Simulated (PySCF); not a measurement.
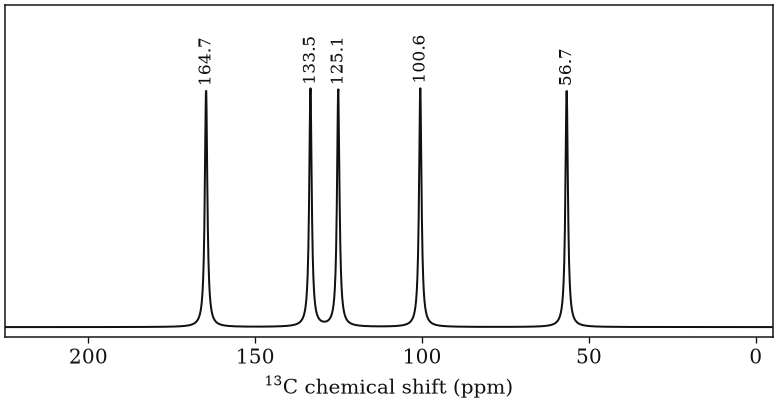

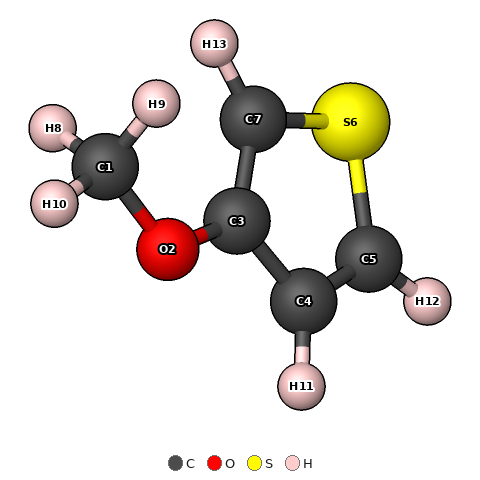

Spectrum and numbered structure of C₅H₆OS, SMILES COc1ccsc1. GIAO shifts, PBE0/pcSseg-1 (IEF-PCM cyclohexane), PySCF 2.14.0, at a PBE0-D3(BJ)/def2-SVP geometry (no frequency check), against TMS for ¹³C computed at the same level. fully decoupled, line heights follow the number of nuclei, widths are arbitrary (no quadrupolar broadening); values of one conformer, averaged over methyl-type rotors and exact or near symmetry; other conformers aren't averaged in.

> Assign the ¹³C signals to the numbered atoms.

```
δ (ppm)  nuclei  atoms
  164.7       1     C3
  133.5       1     C5
  125.1       1     C4
  100.6       1     C7
   56.7       1     C1
```

The PBE0/pcSseg-1 NMR shielding run behind this (13 atoms in its input) took 14 s (wall time) on one thread of Arm Neoverse V1, with a peak memory of 0.81 GiB. The host was shared with other jobs, which can slow a run.
